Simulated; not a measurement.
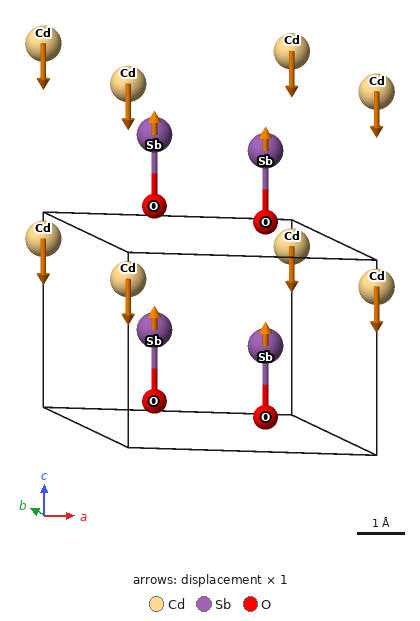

This is a relaxation of a crystal of CdSb$_{2}$O$_{2}$ (a generated structure, set up in P6mm) (coarse preliminary run). The starting structure is drawn; orange arrows show the displacements (the part carried along by the change of the cell is left out), at their true length.

Style: ball-and-stick. Shown: the cell of the calculation, repeated 1 × 1 × 2 with one cell outlined, slightly off an axis.

The calculation used an electronic-structure code, DFT PBE, scalar-relativistic, plane waves, PAW. Settings: plane-wave cutoff 420 eV; k-point mesh 6 × 6 × 4; occupations gaussian; smearing width 0.1 eV; no spin polarisation; cell and atoms relaxed; force threshold 0.04 eV/Å; at most 70 steps.

Q: Atoms of which element are displaced furthest, and by how much?

A: Cadmium: up to 1.01 Å, against 0.53 Å for antimony.

Q: What happened in the run?

A: After 10 accepted moves (11 points after the start) the energy has fallen by 1271 meV per atom. The largest force component goes from 22 to 0.019 eV/Å. The pressure goes from 36.81 to 0.13 GPa. At 1 point the geometry stayed and the basis and grid were re-selected for the new cell (energy shift of 1.8 meV per atom at most each time). The atom that moves furthest relative to the cell is the Cd atom (1.01 Å along −c). Largest moves by element: Cd 1.01 Å, Sb 0.53 Å, O 0.02 Å. The drawn cell changes as follows: a = b 5.421 → 5.578 Å (+2.9 %), c 4.251 → 4.089 Å (−3.8 %); the volume changes by +1.9 %. Among the contacts that change: O–Sb 2.695 → 2.046 Å, O–Sb 1.556 → 2.043 Å. New near contacts form, among them: O–Sb (2.69 → 2.05 Å). The space group, which depends on the tolerance, stays P6mm (No. 183).

Limits of the set-up: without a dispersion correction the spacing of layers or molecules that only dispersion holds together is unreliable.

Time and hardware: the PBE cell relaxation behind this (5 atoms in its input) took 1.9 min on one thread of Arm Neoverse V1, with a peak memory of 0.38 GiB. Launch command: `dft run input.yaml --threads 1 --pin off --max-ram 2560MiB --backend cpu --events-out ev --progress --plain --runs-dir out`. The host was shared, so the time is rough. The program was a development build.
